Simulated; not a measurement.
Two G0W0 runs on MoS2/WS2 (heterobilayer).

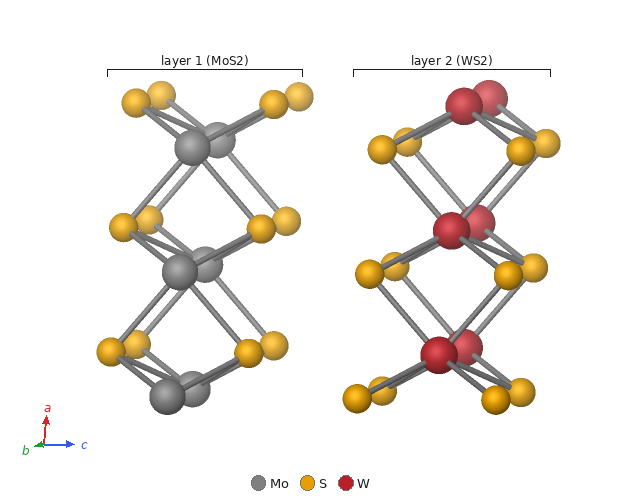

The structure (molybdenum grey, sulfur orange, tungsten red). 3×2×1 cells are drawn.

The cell holds 6 atoms: 1 Mo, 4 S and 1 W. Its edges and angles: a = 3.116 Å, b = 3.116 Å, c = 41.200 Å, α = 90.0°, β = 90.0°, γ = 120.0°. Regions: layer 1 (MoS2), 3 atoms (1 Mo and 2 S); layer 2 (WS2), 3 atoms (1 W and 2 S). Vacuum lies along c.

```xyz
6
Lattice="3.1162 0.0000 0.0000 -1.5581 2.6987 0.0000 0.0000 0.0000 41.2000" Properties=species:S:1:pos:R:3
Mo    0.0000    1.7991   17.6537
S     1.5581    0.8996   19.2159
S     1.5581    0.8996   16.0908
W     1.5581    0.8996   23.5351
S     0.0000    1.7991   25.1092
S     0.0000    1.7991   21.9614
```

The structure was relaxed with PBEsol-D3(BJ). The runs that relaxed it are not among those shown. Spin-orbit coupling is left out unless a run names it. PAW set soft_2, made with PBE.

The first (start PBEsol, 9×9×1 mesh, 671 empty bands, screening to 90 eV; 1 × NVIDIA H100 80GB HBM3 (shared by 6 runs) with 3 threads of AMD EPYC 7R13 (Zen 3), shared host) gave, on its mesh: starting gap 1.17 eV, G0W0 gap 1.82 eV, mean of 1 + 4πα/V (set by the cell height) 3.71, 3.4 min.

The second gave: starting gap 1.17 eV, G0W0 gap 1.76 eV, mean of 1 + 4πα/V (set by the cell height) 3.76, 52 s.

Q: What was changed in the input? Choose among start, files, mesh, bands and cutoff, frequency model or another key.

Changed: empty bands from 671 to 278 and screening cutoff (eV) from 90.0 to 50. The starting gap stayed, which rules out the functional and points to the GW step. Other changes could give like numbers; this is the one that was made.

Limits: not at the basis limit; coarse mesh for a sheet; no spin-orbit coupling.

[Paths, hosts, dates, memory and timing lines, banners, echoed tables and standing remarks are left out of the program output.]

[Logs are printed without paths, hosts, clocks, repeated set-up lines and the standing remarks that a program may print on its own settings, such as how far it seeks lower states.]

[Runs of the session that timed out or met a known fault of the program may be left out.]

[Cells called generated may have been cut or substituted from an entry of the Crystallography Open Database or the Materials Project.]

[Hosts, paths, dates, database ids (printed as entryN), source tags and the programs' standing remarks are cut or masked in the printed files.]
